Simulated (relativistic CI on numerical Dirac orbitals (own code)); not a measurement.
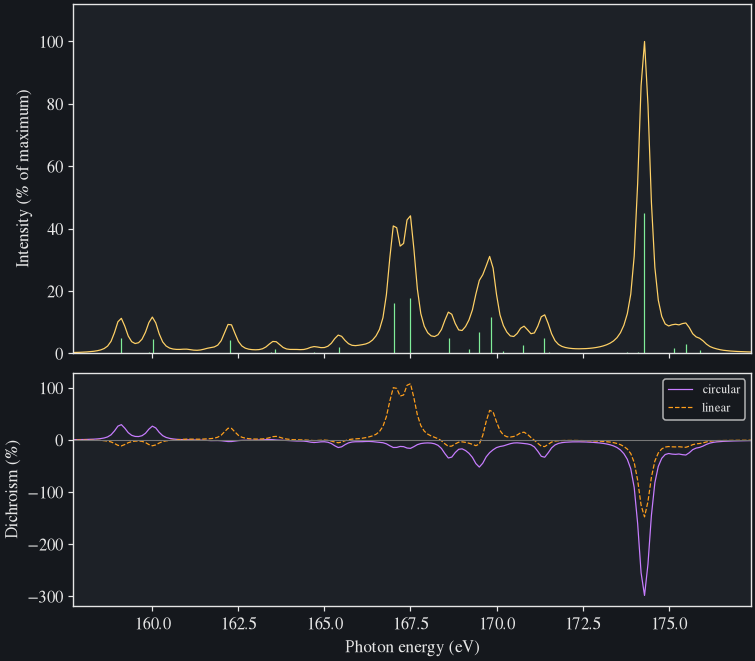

Computed core-level spectrum (absorption) of an ion of charge +3 in no crystal field (free ion). Sticks are the strongest transitions, on a scale of their own. Multiplet model: relativistic Dirac–Coulomb–Breit theory, one configuration a step, Slater integrals scaled by 0.8, 300 K, Voigt broadening (Lorentzian 0.3 eV, Gaussian 0.2 eV full widths), computed with a radial Dirac CI code. Dichroism is for the ground state at zero temperature, magnetised by a magnetic field of 10 T along z (linear: z less the mean of x and y).

> Which element and which edge or line is it?

N₄,₅ X-ray absorption of Ho IV (Ho³⁺), initial configuration [Xe] 4f¹⁰. The main maxima lie at 159.1 eV (11), 160.0 eV (12), 162.2 eV (9), 167.0 eV (41), 167.5 eV (44), 168.6 eV (13), 169.8 eV (31), 170.8 eV (9), 171.4 eV (12), 174.3 eV (100) and 175.5 eV (10), heights in % of the largest; the centroid is at 169.7 eV. The ground state has S = 1.94. The circular dichroism (Δm = −1 less Δm = +1) is largest at 174.3 eV, −298 % of the isotropic maximum. The magnetised ground state has ⟨Lz⟩ = −6.08 and ⟨Sz⟩ = −1.92.

Known limits: free-ion energies, so absolute edge positions are off by a few eV from solids; core and valence shell share one n, so the strongest features autoionise and are far broader and can lie several eV off in experiment.
